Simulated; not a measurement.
**Cs on Cu(100): change of the work function**

Wanted: Δφ(θ) for Cs/Cu(100), starting from the hollow site.

Method: plane-wave DFT, PBE, built-in PAW.

## (1) Set-up

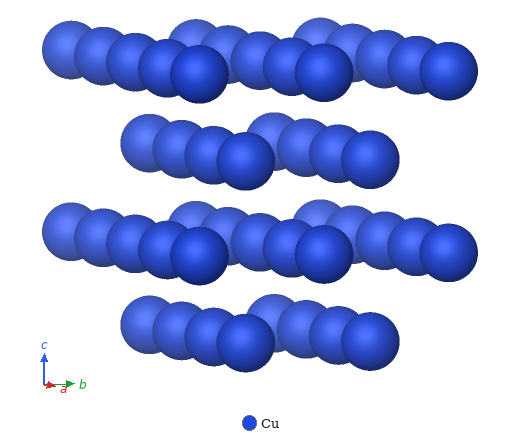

The starting structure, seen from the side, with the c axis up (copper blue). 4×2×1 cells are drawn. Some periodic images of atoms are drawn too.

The cell holds 4 atoms: 4 Cu. Cell: a = 2.553 Å, b = 2.553 Å, c = 23.415 Å, α = 90.0°, β = 90.0°, γ = 90.0°. Vacuum lies along c.

## (2) The clean slab

The bare slab comes first, as the zero from which every change is counted. The two lowest layers are held at bulk places and the upper ones relax. The dipole correction removes the false field that a one-sided slab makes across the periodic vacuum, so each face gets a flat vacuum level of its own.

input.yaml reads:

```yaml
crystal:
  lattice:
    - [2.5526554801, 0.0, 0.0]
    - [0.0, 2.5526554801, 0.0]
    - [0.0, 0.0, 23.415]
  atoms:
    - { symbol: Cu, position: [0.5, 0.5, 0.3843689942] }
    - { symbol: Cu, position: [0.0, 0.0, 0.4614563314] }
    - { symbol: Cu, position: [0.5, 0.5, 0.5385436686] }
    - { symbol: Cu, position: [0.0, 0.0, 0.6156310058] }
kpoints:
  mp_grid: { grid: [12, 12, 1] }
hamiltonian:
  xc: pbe
scf:
  occupations: { method: fermi_dirac, width: 0.1 }
  convergence: { dr2_threshold: 1.0e-08 }
efield:
  axis: 3
  dipole_correction: true
  ramp_position: 0.97
  ramp_width: 0.06
relax:
  f_tol: 0.02
  max_steps: 60
  constraints: [{ sites: [0, 1] }]
output:
  write_potential: true
  write_density: true
  volumetric_format: npy
```

Launch:

```bash
$ dft run input.yaml --threads 4 --pin off --max-ram 16384MiB --backend cpu --events-out ev --progress --plain --runs-dir out
```

Numbers of over 12 decimals in the logs are rounded to 6 here.

Output:

```text
Engine: dft, aarch64-unknown-linux-gnu
Pseudopotentials: kind: paw
Pseudopotential: Cu, paw, valence charge 19, recommended cutoff 420 eV (normal), Cu.paw
Functional definition: PBE
  parameter kappa = 0.804
  parameter beta = 0.066725
  exchange = pbe_x(kappa = kappa, mu = beta*pi^2/3)
  correlation = pbe_c(beta = beta)
Crystal: 4 atoms, lattice volume = 152.573 Å³
Basis set: ecut = 420 eV, 3011 PW (Γ), exchange–correlation on 36×36×320 points (8 copies of the dense FFT grid, shifted against one another)
Bands: 46, of which v1, the nominal top of the filled ones, is band 38 counted from 1 (37 counted from 0)
Symmetry: 8 space group operations
k-points: 28 of 144
Non-local potential: Cu, projectors of the file, l = 0: 3, l = 1: 2, l = 2: 3, l = 3: 1
PAW form: soft (Blöchl's): semilocal exchange-correlation on the pseudo side does not see the compensation charge
PAW one-centre angular grid: Cu, 590 points (default); XC on 64 Gauss nodes
Initial density: superposition of atomic densities (neutral atoms: chi_scale 0, normalization atom), corrected by the library's trained network
Initial wavefunctions: pseudopotential atomic-orbital guess
Functional: x = pbe(κ = 0.804, μ = 0.219515), c = pbe(β = 0.066725)
SCF iter   1: F=—  HF=-26499.487320 eV  |F-HF|=—  |Δ(HF+E_count)|=         —  Δρ=1.44e-3  dr2=1.11e-2  ethr=1.77e-3  p=-0.000 e·Å  D=-7.17e-15 V/Å  ΔV_dip=0.00 eV  dr2_dipole=9.36e-9  V_vac-E_F(+/−)=4.49/4.49 eV  ⟨swp⟩=8.7  Hψ=5648  notcnv=0  defer=4
efield: sawtooth ramp at fractional position 0.9700 (set: `efield.ramp_position`, or a place that a band, a saddle search or an elastic batch's reference lends), width 0.0600; the density the first Hamiltonian is built on has a dipole p = -0.000 e·Å; the dipole correction subtracts the counter field D = -7.17e-15 V/Å, which shifts the + side's vacuum level by +0.00 eV against the − side's; the planar-averaged density in the ramp window peaks in size at 3.2e-5 e/Å³
preconditioner: auto → LDOS  [metal: Δε(μ)=0.060 eV  Ē_g=8.062 eV  σ=0.100 eV  W_gap=0.15  n_scr=18 (ndim 8)  ℏωp=19.9 eV  f_vac=0.639  D(μ)=1.29/eV (n_scr^D=8)  β→1.0]
SCF iter   2: F=—  HF=-26499.492234 eV  |F-HF|=—  |Δ(HF+E_count)|=   4.91e-3  Δρ=1.83e-3  dr2=4.23e-3  ethr=1.46e-5  p=-0.000 e·Å  D=-6.15e-6 V/Å  ΔV_dip=0.00 eV  dr2_dipole=8.99e-8  V_vac-E_F(+/−)=4.58/4.58 eV  ⟨swp⟩=2.9  Hψ=2867  notcnv=0  defer=39
SCF iter   3: F=—  HF=-26499.491934 eV  |F-HF|=—  |Δ(HF+E_count)|=   3.00e-4  Δρ=1.46e-3  dr2=1.64e-3  ethr=5.57e-6  p=-0.000 e·Å  D=-3.99e-5 V/Å  ΔV_dip=0.00 eV  dr2_dipole=2.09e-7  V_vac-E_F(+/−)=4.57/4.57 eV  ⟨swp⟩=2.5  Hψ=2210  notcnv=0  defer=39
SCF iter   4: F=—  HF=-26499.491508 eV  |F-HF|=—  |Δ(HF+E_count)|=   4.25e-4  Δρ=1.91e-4  dr2=1.24e-4  ethr=2.16e-6  p=0.000 e·Å  D=2.29e-5 V/Å  ΔV_dip=-0.00 eV  dr2_dipole=3.76e-9  V_vac-E_F(+/−)=4.57/4.57 eV  ⟨swp⟩=2.0  Hψ=1832  notcnv=0  defer=39
SCF iter   5: F=—  HF=-26499.491515 eV  |F-HF|=—  |Δ(HF+E_count)|=   6.70e-6  Δρ=1.10e-4  dr2=2.44e-5  ethr=1.63e-7  p=-0.000 e·Å  D=-1.13e-5 V/Å  ΔV_dip=0.00 eV  dr2_dipole=1.49e-9  V_vac-E_F(+/−)=4.58/4.58 eV  ⟨swp⟩=2.1  Hψ=1761  notcnv=0  defer=39
SCF iter   6: F=—  HF=-26499.491522 eV  |F-HF|=—  |Δ(HF+E_count)|=   7.00e-6  Δρ=1.05e-4  dr2=1.04e-5  ethr=3.21e-8  p=0.000 e·Å  D=2.18e-5 V/Å  ΔV_dip=-0.00 eV  dr2_dipole=1.22e-8  V_vac-E_F(+/−)=4.58/4.58 eV  ⟨swp⟩=2.0  Hψ=1843  notcnv=0  defer=39
SCF iter   7: F=—  HF=-26499.491515 eV  |F-HF|=—  |Δ(HF+E_count)|=   7.04e-6  Δρ=2.78e-5  dr2=8.10e-7  ethr=1.37e-8  p=0.000 e·Å  D=4.93e-6 V/Å  ΔV_dip=-0.00 eV  dr2_dipole=2.35e-11  V_vac-E_F(+/−)=4.58/4.58 eV  ⟨swp⟩=2.1  Hψ=1733  notcnv=0  defer=39
SCF iter   8: F=—  HF=-26499.491526 eV  |F-HF|=—  |Δ(HF+E_count)|=   1.13e-5  Δρ=2.01e-5  dr2=4.10e-7  ethr=1.07e-9  p=0.000 e·Å  D=3.53e-6 V/Å  ΔV_dip=-0.00 eV  dr2_dipole=2.39e-9  V_vac-E_F(+/−)=4.58/4.58 eV  ⟨swp⟩=2.0  Hψ=1851  notcnv=0  defer=39
SCF iter   9: F=—  HF=-26499.491526 eV  |F-HF|=—  |Δ(HF+E_count)|=   1.27e-7  Δρ=8.58e-6  dr2=8.09e-8  ethr=5.39e-10  p=0.000 e·Å  D=5.33e-7 V/Å  ΔV_dip=-0.00 eV  dr2_dipole=3.71e-10  V_vac-E_F(+/−)=4.58/4.58 eV  ⟨swp⟩=2.0  Hψ=1812  notcnv=0  defer=39
SCF iter  10: F=-26499.491526 eV  HF=-26499.491526 eV  |F-HF|=5.55e-8  |Δ(HF+E_count)|=   3.77e-8  Δρ=1.16e-6  dr2=1.64e-9  ethr=1.32e-11  p=0.000 e·Å  D=2.47e-7 V/Å  ΔV_dip=-0.00 eV  dr2_dipole=7.83e-12  V_vac-E_F(+/−)=4.58/4.58 eV  ⟨swp⟩=8.1  Hψ=9194  notcnv=0
SCF 1 converged in 10 iterations: F = -26499.491526 eV  dr2 = 1.64e-9
  greatest PAW one-centre occupation: 1.000 electrons in one spin orbital (limit 2), on the Cu atom at site 3 (counted from 0), in its partial waves of l = 0
relax step   1: F+E_penalty+E_count = -26499.49152650 eV  Δ(F+E_penalty+E_count) = +0.000e0 eV  max|allowed force component| = 2.181e-1 eV/Å  Δτ_max = 0.0000 Å  (10 SCF iters, accepted)
Initial density: handed on by an earlier stage of this run
Initial wavefunctions: those handed on with the density
iter 1 solved again at ethr=4.94e-7 eV; its pass at ethr=3.10e-3 eV (dr2=3.76e-4 eV) is discarded
SCF iter   1: F=—  HF=-26499.493642 eV  |F-HF|=—  |Δ(HF+E_count)|=         —  Δρ=7.18e-4  dr2=3.81e-4  ethr=4.94e-7  p=0.000 e·Å  D=6.55e-7 V/Å  ΔV_dip=-0.00 eV  dr2_dipole=5.33e-7  V_vac-E_F(+/−)=4.58/4.58 eV  ⟨swp⟩=2.8  Hψ=4247  notcnv=0  defer=52
efield: sawtooth ramp at fractional position 0.9700 (set: `efield.ramp_position`, or a place that a band, a saddle search or an elastic batch's reference lends), width 0.0600; the density the first Hamiltonian is built on has a dipole p = 0.000 e·Å; the dipole correction subtracts the counter field D = 6.55e-7 V/Å, which shifts the + side's vacuum level by -0.00 eV against the − side's; the planar-averaged density in the ramp window peaks in size at 2.3e-5 e/Å³
preconditioner: auto → LDOS  [metal: Δε(μ)=0.090 eV  Ē_g=8.129 eV  σ=0.100 eV  W_gap=0.22  n_scr=18 (ndim 8)  ℏωp=19.9 eV  f_vac=0.638  D(μ)=1.28/eV (n_scr^D=8)  β→1.0]
SCF iter   2: F=—  HF=-26499.493463 eV  |F-HF|=—  |Δ(HF+E_count)|=   1.80e-4  Δρ=1.93e-4  dr2=8.92e-5  ethr=4.94e-7  p=0.000 e·Å  D=2.69e-4 V/Å  ΔV_dip=-0.01 eV  dr2_dipole=1.27e-5  V_vac-E_F(+/−)=4.58/4.58 eV  ⟨swp⟩=2.1  Hψ=2198  notcnv=0  defer=52
SCF iter   3: F=—  HF=-26499.493458 eV  |F-HF|=—  |Δ(HF+E_count)|=   4.73e-6  Δρ=1.84e-4  dr2=3.53e-5  ethr=1.17e-7  p=0.000 e·Å  D=1.03e-4 V/Å  ΔV_dip=-0.00 eV  dr2_dipole=5.88e-7  V_vac-E_F(+/−)=4.58/4.58 eV  ⟨swp⟩=2.0  Hψ=1859  notcnv=0  defer=52
SCF iter   4: F=—  HF=-26499.493455 eV  |F-HF|=—  |Δ(HF+E_count)|=   2.82e-6  Δρ=9.12e-5  dr2=8.65e-6  ethr=4.64e-8  p=0.000 e·Å  D=1.63e-4 V/Å  ΔV_dip=-0.00 eV  dr2_dipole=1.04e-7  V_vac-E_F(+/−)=4.58/4.58 eV  ⟨swp⟩=2.0  Hψ=1849  notcnv=0  defer=52
SCF iter   5: F=—  HF=-26499.493458 eV  |F-HF|=—  |Δ(HF+E_count)|=   3.12e-6  Δρ=2.20e-5  dr2=5.03e-7  ethr=1.14e-8  p=0.000 e·Å  D=1.56e-4 V/Å  ΔV_dip=-0.00 eV  dr2_dipole=1.16e-8  V_vac-E_F(+/−)=4.58/4.58 eV  ⟨swp⟩=2.0  Hψ=1786  notcnv=0  defer=52
SCF iter   6: F=—  HF=-26499.493458 eV  |F-HF|=—  |Δ(HF+E_count)|=   2.31e-7  Δρ=1.23e-5  dr2=1.50e-7  ethr=6.62e-10  p=0.000 e·Å  D=1.63e-4 V/Å  ΔV_dip=-0.00 eV  dr2_dipole=2.72e-9  V_vac-E_F(+/−)=4.58/4.58 eV  ⟨swp⟩=2.0  Hψ=1850  notcnv=0  defer=52
SCF iter   7: F=-26499.493458 eV  HF=-26499.493458 eV  |F-HF|=7.91e-9  |Δ(HF+E_count)|=   8.22e-8  Δρ=2.24e-6  dr2=5.36e-9  ethr=1.32e-11  p=0.000 e·Å  D=1.65e-4 V/Å  ΔV_dip=-0.00 eV  dr2_dipole=5.96e-12  V_vac-E_F(+/−)=4.58/4.58 eV  ⟨swp⟩=8.1  Hψ=9402  notcnv=0
SCF 2 converged in 7 iterations: F = -26499.493458 eV  dr2 = 5.36e-9
  greatest PAW one-centre occupation: 1.000 electrons in one spin orbital (limit 2), on the Cu atom at site 0 (counted from 0), in its partial waves of l = 0
relax step   2: F+E_penalty+E_count = -26499.49345845 eV  Δ(F+E_penalty+E_count) = -1.932e-3 eV  max|allowed force component| = 1.395e-1 eV/Å  Δτ_max = 0.0117 Å  (7 SCF iters, accepted)
SCF iter   1: F=—  HF=-26499.495296 eV  |F-HF|=—  |Δ(HF+E_count)|=         —  Δρ=1.19e-3  dr2=9.92e-4  ethr=1.36e-5  p=0.000 e·Å  D=1.65e-4 V/Å  ΔV_dip=-0.00 eV  dr2_dipole=3.18e-9  V_vac-E_F(+/−)=4.58/4.58 eV  ⟨swp⟩=3.2  Hψ=3121  notcnv=0  defer=52
efield: sawtooth ramp at fractional position 0.9700 (set: `efield.ramp_position`, or a place that a band, a saddle search or an elastic batch's reference lends), width 0.0600; the density the first Hamiltonian is built on has a dipole p = 0.000 e·Å; the dipole correction subtracts the counter field D = 1.65e-4 V/Å, which shifts the + side's vacuum level by -0.00 eV against the − side's; the planar-averaged density in the ramp window peaks in size at 2.2e-5 e/Å³
preconditioner: auto → LDOS  [metal: Δε(μ)=0.088 eV  Ē_g=8.129 eV  σ=0.100 eV  W_gap=0.21  n_scr=18 (ndim 8)  ℏωp=19.9 eV  f_vac=0.638  D(μ)=1.29/eV (n_scr^D=8)  β→1.0]
SCF iter   2: F=—  HF=-26499.494825 eV  |F-HF|=—  |Δ(HF+E_count)|=   4.71e-4  Δρ=3.85e-4  dr2=2.55e-4  ethr=1.31e-6  p=0.000 e·Å  D=5.86e-4 V/Å  ΔV_dip=-0.01 eV  dr2_dipole=3.47e-5  V_vac-E_F(+/−)=4.57/4.58 eV  ⟨swp⟩=2.0  Hψ=2546  notcnv=0  defer=52
SCF iter   3: F=—  HF=-26499.494799 eV  |F-HF|=—  |Δ(HF+E_count)|=   2.58e-5  Δρ=4.05e-4  dr2=1.71e-4  ethr=3.36e-7  p=0.000 e·Å  D=4.58e-4 V/Å  ΔV_dip=-0.01 eV  dr2_dipole=3.20e-6  V_vac-E_F(+/−)=4.57/4.58 eV  ⟨swp⟩=2.2  Hψ=2080  notcnv=0  defer=52
SCF iter   4: F=—  HF=-26499.494776 eV  |F-HF|=—  |Δ(HF+E_count)|=   2.40e-5  Δρ=6.85e-5  dr2=6.36e-6  ethr=2.25e-7  p=0.000 e·Å  D=4.56e-4 V/Å  ΔV_dip=-0.01 eV  dr2_dipole=2.49e-7  V_vac-E_F(+/−)=4.57/4.58 eV  ⟨swp⟩=2.0  Hψ=1803  notcnv=0  defer=52
SCF iter   5: F=—  HF=-26499.494796 eV  |F-HF|=—  |Δ(HF+E_count)|=   2.04e-5  Δρ=2.59e-5  dr2=9.69e-7  ethr=8.37e-9  p=0.000 e·Å  D=4.76e-4 V/Å  ΔV_dip=-0.01 eV  dr2_dipole=9.11e-8  V_vac-E_F(+/−)=4.57/4.58 eV  ⟨swp⟩=2.9  Hψ=1992  notcnv=0  defer=52
SCF iter   6: F=—  HF=-26499.494796 eV  |F-HF|=—  |Δ(HF+E_count)|=   1.95e-7  Δρ=7.49e-6  dr2=6.43e-8  ethr=1.27e-9  p=0.000 e·Å  D=4.75e-4 V/Å  ΔV_dip=-0.01 eV  dr2_dipole=4.70e-9  V_vac-E_F(+/−)=4.57/4.58 eV  ⟨swp⟩=2.0  Hψ=1717  notcnv=0  defer=52
SCF iter   7: F=—  HF=-26499.494796 eV  |F-HF|=—  |Δ(HF+E_count)|=   2.25e-7  Δρ=3.81e-6  dr2=1.47e-8  ethr=1.32e-11  p=0.000 e·Å  D=4.89e-4 V/Å  ΔV_dip=-0.01 eV  dr2_dipole=1.12e-10  V_vac-E_F(+/−)=4.57/4.58 eV  ⟨swp⟩=9.8  Hψ=9018  notcnv=0
SCF iter   8: F=—  HF=-26499.494796 eV  |F-HF|=—  |Δ(HF+E_count)|=   7.59e-8  Δρ=3.61e-6  dr2=1.52e-8  ethr=1.32e-11  p=0.000 e·Å  D=4.94e-4 V/Å  ΔV_dip=-0.01 eV  dr2_dipole=3.72e-10  V_vac-E_F(+/−)=4.57/4.58 eV  ⟨swp⟩=9.1  Hψ=8386  notcnv=0
SCF iter   9: F=-26499.494796 eV  HF=-26499.494796 eV  |F-HF|=1.08e-9  |Δ(HF+E_count)|=   1.26e-8  Δρ=1.23e-6  dr2=2.58e-9  ethr=1.32e-11  p=0.000 e·Å  D=4.96e-4 V/Å  ΔV_dip=-0.01 eV  dr2_dipole=1.01e-10  V_vac-E_F(+/−)=4.57/4.58 eV  ⟨swp⟩=6.8  Hψ=8438  notcnv=0
SCF 3 converged in 9 iterations: F = -26499.494796 eV  dr2 = 2.58e-9
relax step   3: F+E_penalty+E_count = -26499.49479638 eV  Δ(F+E_penalty+E_count) = -1.338e-3 eV  max|allowed force component| = 2.096e-3 eV/Å  Δτ_max = 0.0196 Å  (9 SCF iters, accepted)
NSCF: frozen V_eff on 28 k-points
the band table was solved once a step of the walk had ended and its energy, with any forces and stress, was formed, with the checks that follow a solve (6803 applications of the Hamiltonian). They found nothing against the state; the energy, forces and stress were not computed again (output.eigenvalues in the input reference)
WARN: The output density's exchange-correlation potential varies sharply where the density is thin. Do not read a vacuum level from v_tot or v_xc, or from such a field of the output density. On a cell that repeats whose density bears no net charge and no dipole along the vacuum's axis use v_es (v_loc + v_h of the components); under efield.dipole_correction with no amplitude use v_es + v_field, which holds any externa [...]
SCF converged after 9 iterations
Free energy (F): -26499.494796 eV
Harris-Foulkes:  -26499.494796 eV  (|F-HF|=1.08e-9)
Internal energy: -26499.450325 eV  (E = F + TS)
E sigma→0 (E₀):  -26499.472561 eV
Entropy (-TS):   -0.044472 eV (-11.118 meV/atom)
Fermi energy:    2.077824 eV
Dipole field:    D = 0.000480 V/Å  (p = 0.000405 e·Å, saw-weighted, corrected)
Work function:   Φ+ = 4.5707 eV   Φ− = 4.5819 eV
Levels:          The Fermi level and band energies are counted from a zero that moves with the ramp; work functions are not
--- Per-component energies (eV) ---
  E_band       = -2536.166481
  E_kinetic    = 1198.309528
  E_local      = -168854.316736  (includes V_loc(G=0)·N_el)
  E_nonlocal   = 1567.140432
  E_hartree    = 82915.850747
  E_xc         = -355.051919
  E_vxc        = -457.887175  (∫ρ·V_xc dr)
  E_paw        = -6658.907342  (= ΣΔE_a)
  E_vpaw       = -1821.114881  (= ΣTr[D̂ρ^β])
  E_aug_tail   = 0.001125  (compensation charges beyond the density's cutoff)
  E_efield     = 0.000000  (sawtooth field / dipole correction)
  E_vefield    = -0.000313  (∫n·V_field dr)
  E_ewald      = 63687.523840
  E_smearing   = -0.044472  (= −TS)
  E_closure    = -0.000000  (closes the sum)
  Σ components = -26499.494796   (vs F -26499.494796, Δ=0.00e0)
--- Forces (eV/Å), atoms counted from 1 ---
  atom   1  Cu     0.00000000     0.00000000     0.10441413
  atom   2  Cu    -0.00000000     0.00000000    -0.10661282
  atom   3  Cu     0.00000000     0.00000000     0.00010979
  atom   4  Cu     0.00000000     0.00000000     0.00209603
  max |Σ_I F_I| component: 7.12e-6 eV/Å
--- Band table (eV; the first three rows and the last of 28) ---
  k-point 0: bands = [... 34 lower, 0.3997, 0.6183, 0.6474, 0.6474, 0.6479, 1.6164, 3.1949, 6.4525, ... 4 higher]
  k-point 1: bands = [... 34 lower, 0.4671, 0.5052, 0.5494, 0.6055, 0.6780, 1.9009, 3.5303, 6.6065, ... 4 higher]
  k-point 2: bands = [... 34 lower, 0.4625, 0.4862, 0.5546, 0.6159, 0.6727, 2.5350, 4.3478, 7.0666, ... 4 higher]
  k-point 27: bands = [... 34 lower, 1.0039, 1.0231, 4.5597, 4.5597, 6.7457, 6.7457, 9.5125, 9.5174, ... 4 higher]
--- Relaxed structure (3 steps of the walk, 3 accepted, 0 SCFs on fresh bases) ---
  F+E_penalty+E_count = -26499.49479638 eV   max|allowed force component| = 2.096e-3 eV/Å
  atoms:
    - { symbol: Cu, position: [0.5, 0.5, 0.384369] }
    - { symbol: Cu, position: [0.0, 0.0, 0.461456] }
    - { symbol: Cu, position: [0.5, 0.5, 0.539882] }
    - { symbol: Cu, position: [0, 0.0, 0.615758] }
```

It took 32 s on 4 threads of Arm Neoverse N1, shared host; peak memory 0.49 GiB.

Step by step:

| step | energy less that of the first step (eV) | largest force component (eV/Å) |
| --- | --- | --- |
| 1 | 0.0000 | 0.2181 |
| 2 | -0.0019 | 0.1395 |
| 3 | -0.0033 | 0.0021 |

Forces are held to the 8 operations that the run works with; a distortion that breaks them can't arise in this run.

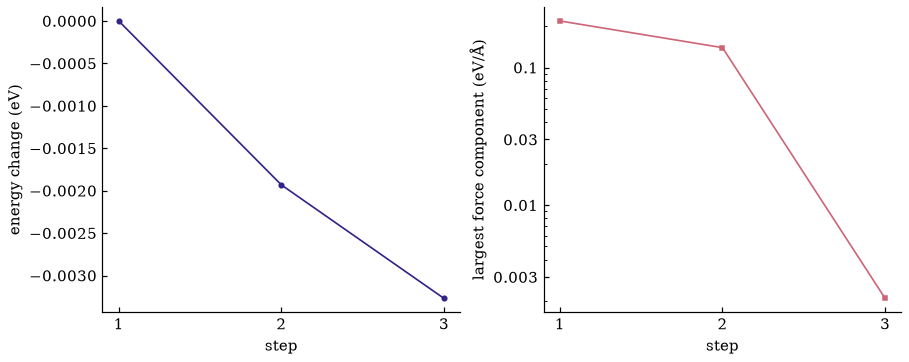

Energy and largest force along the relaxation.

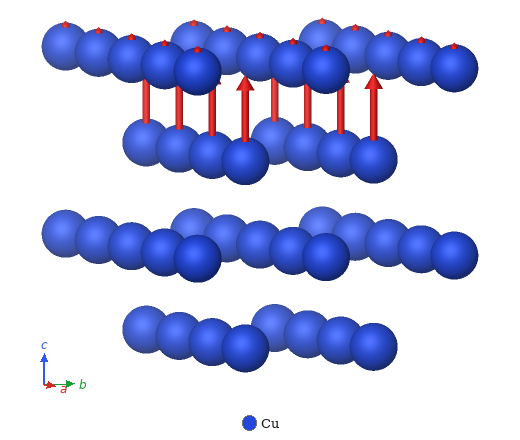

Displacements in the relaxation, exaggerated; the longest in the cell stands for 0.03 Å. 4×2×1 cells are drawn. Some periodic images of atoms are drawn too.

The atoms that moved most (Å):

| atom | dx | dy | dz | length |
| --- | --- | --- | --- | --- |
| Cu3 | 0.000 | 0.000 | 0.031 | 0.031 |

This step gave:

```yaml
energy_at_zero_smearing: -26499.4726 eV
work_function_upper_face: 4.571 eV
dipole_along_the_normal: 4.05e-4 e·Å
```

Running mean over 1.805 Å of the planar mean; the ramp of the sawtooth is left out. Table of electron's electrostatic potential energy less the Fermi level by z:

| z (Å) | electron's electrostatic potential energy less the Fermi level (eV) |
| --- | --- |
| 4 | 4.58 |
| 6 | 4.54 |
| 8 | -1.44 |
| 10 | -8.72 |
| 12 | -8.55 |
| 14 | -8.80 |
| 16 | 3.08 |
| 18 | 4.56 |
| 20 | 4.57 |

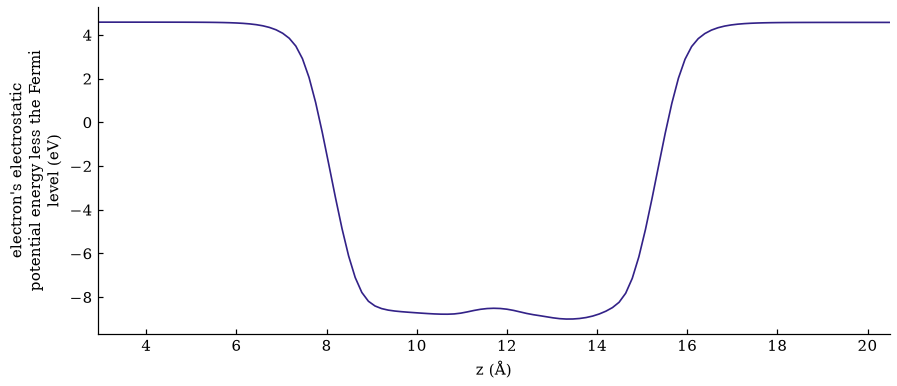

Electron's electrostatic potential energy less the Fermi level against z.

The relaxation took 3 steps and lowered the energy by 0.0033 eV; the largest force on the free atoms ends at 0.0021 eV/Å.

The work function of the upper face is 4.57 eV.

(Part 1 of 4 ends here.)

[Logs are printed without paths, hosts, clocks, repeated set-up lines and the standing remarks that a program may print on its own settings, such as how far it seeks lower states.]

[Hosts, paths, dates, database ids (printed as entryN), source tags and the programs' standing remarks are cut or masked in the printed files.]

[Maps of the electrostatic potential energy from the program leave out the sawtooth potential of an applied field or a dipole correction, so their vacuum need not be flat; planar profiles and work functions include it.]
